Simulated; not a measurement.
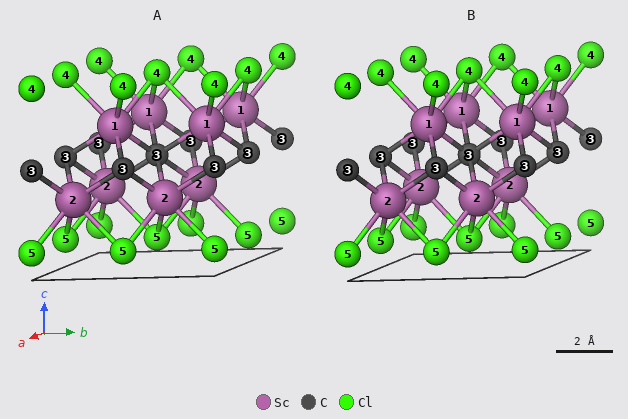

Two geometries of a slab of composition Sc2CCl2 (coarse preliminary run), drawn at one scale. One is the start of a relaxation, the other its converged end. A ball-and-stick model of the 2 × 2 repeat of the cell, outlined in the plane, without the vacuum, seen slightly off an axis.

These are results of DFT PBE+D3(BJ), scalar-relativistic, plane waves, PAW, not measurements. Settings: plane-wave cutoff 420 eV; k-point mesh 9 × 9 × 1; occupations gaussian; smearing width 0.1 eV; no spin polarisation; cell and atoms relaxed; force threshold 0.05 eV/Å; at most 80 steps.

**Which geometry has the lower energy?**

Structure A is the relaxed one. After 4 accepted moves (7 points after the start) the energy has fallen by 0.154 eV per cell of the calculation. The largest force component goes from 0.7 to 0.00023 eV/Å. The line search rejected the trial step at point 1 of the run. The SCF was repeated twice at an unchanged geometry on a basis and grid sized afresh for the cell, which shifted the energy by 3.0 meV per cell of the calculation at most. The largest moves relative to the cell and the layer's centre, 0.062 Å, are those of Cl4 and Cl5. Cl5 goes along the normal (+c). By element the largest moves are Cl 0.062 Å, Sc 0.050 Å. C stays in place. In the plane the drawn cell goes a 6.504 → 6.710 Å (+3.2 %), b 6.504 → 6.710 Å (+3.2 %). Near-neighbour distances that change, for instance: Sc1–Sc1 3.252 → 3.355 Å, Sc1–Sc2 3.225 → 3.181 Å, Sc1–Cl4 2.584 → 2.620 Å, Sc1–C3 2.290 → 2.312 Å. Bond angles that change, for instance: C3–Sc2–Cl5 78.3° → 75.4°, C3–Sc2–C3 90.5° → 93.0°, Sc1–C3–Sc1 90.5° → 93.0°. The program noted that it reset the height of the cell. The run took roughly 100 core-seconds on a shared host.
